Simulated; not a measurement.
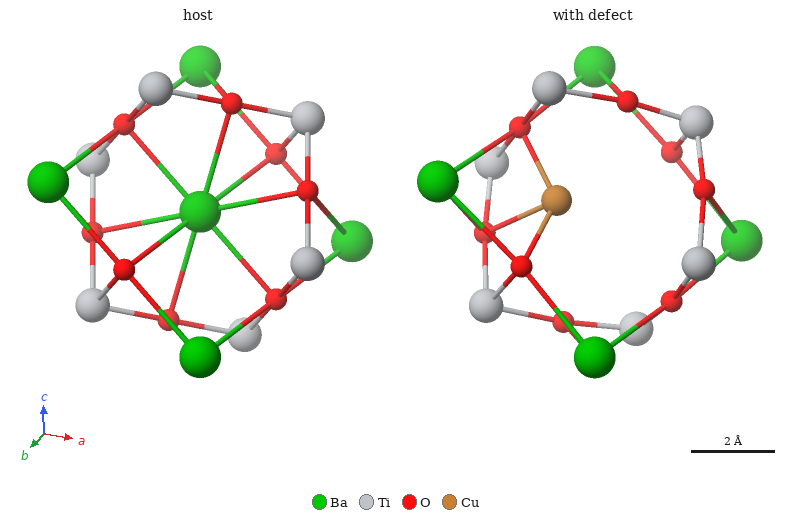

Left: perfect BaTiO$_{3}$. Right: the same region with one point defect, after relaxing the atoms in a supercell of 40 sites. A ball-and-stick model of the atoms within 4.6 Å of one point, in a slice 4.2 Å thick across the line of sight, seen from a free direction.

Computed with an electronic-structure code, DFT, PBEsol, PAW, plane waves. (plane-wave cutoff 420 eV; k-point mesh 1 × 1 × 1; mesh shifted by (0.25, 0.25, 0.25); no spin polarisation) Fermi-Dirac smearing of 0.01 eV. A uniform background neutralises the charged cell. The axes drawn are those of the host's conventional cell.

### Which defect is it?

A barium atom is replaced by copper.

The charge state of the cell is −1.

### How does the lattice respond?

In the host the Ba atom has 12 O at 2.81 Å; the Cu atom ends with 4 O at 2.07 to 2.43 Å. Of the host's atoms, a titanium atom moves furthest from its site, by 0.18 Å. The Cu atom itself moves 1.08 Å from where it was put.

Limits of the set-up: the periodic images lie only 7.9 Å apart, so the values are limited by the cell's size; the cell is charged, on a uniform background, and energies carry no finite-size correction.

Timing: a run of the PBEsol relaxation behind this (40 atoms in its input) needed 61 s of wall time on 7 threads of Arm Neoverse V2. The command was `dft run in.yaml --threads 7 --pin off --max-ram 13300MiB --runs-dir r --events-out ev --progress --plain`. The machine was shared, and the program was a development build.
